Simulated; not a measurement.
# Stretching a chain: zigzag Tc chain

Runs of a zigzag Tc chain, by PBE; each point is a run of its own.

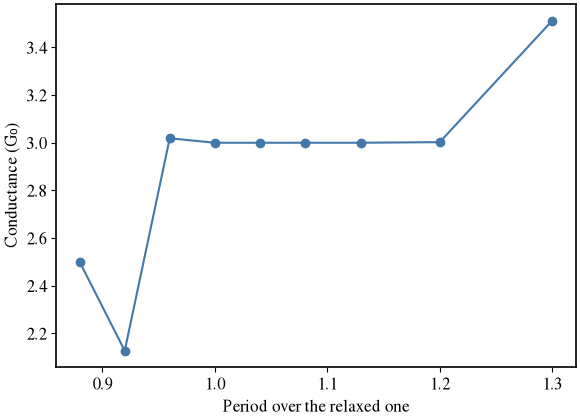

At the relaxed period the conductance is 3.00 G₀; squeezed to 0.88 of it the chain has 2.50 and drawn out to 1.30 it has 3.51. The sizes of the chain's magnetic moments add up to 2.0 μB a cell at 0.88 and 2.4 at 1.3. They change most between 1.2 and 1.3, from 0.0 to 2.4 μB, where the conductance goes from 3.00 to 3.51 G₀; runs started from other moments may change elsewhere. The atoms stay evenly spaced along the axis here, where a real chain might bend, pair up or break. The values count the open channels of a perfect chain, without contacts. Thermal smearing or an odd number of channels over both spins keeps some of them from being whole numbers.

Unless a measurement is named, the values are calculated.

Wall times in the study that this comes from, which may hold more runs than are used here (SCF and transmission, PBE, spin-polarised, Tc, 2 atoms, cutoff 500 eV), all on 4 threads of Intel Xeon 6975P-C (Granite Rapids), shared host:

| k-mesh | runs | wall time |
| --- | --- | --- |
| 1×1×28 | 1 | 46 s |
| 1×1×27 | 1 | 66 s |
| 1×1×25 | 1 | 74 s |
| 1×1×24 | 2 | 59 to 60 s each |
| 1×1×23 | 1 | 73 s |
| 1×1×22 | 1 | 85 s |
| 1×1×20 | 1 | 59 s |
| 1×1×19 | 1 | 52 s |
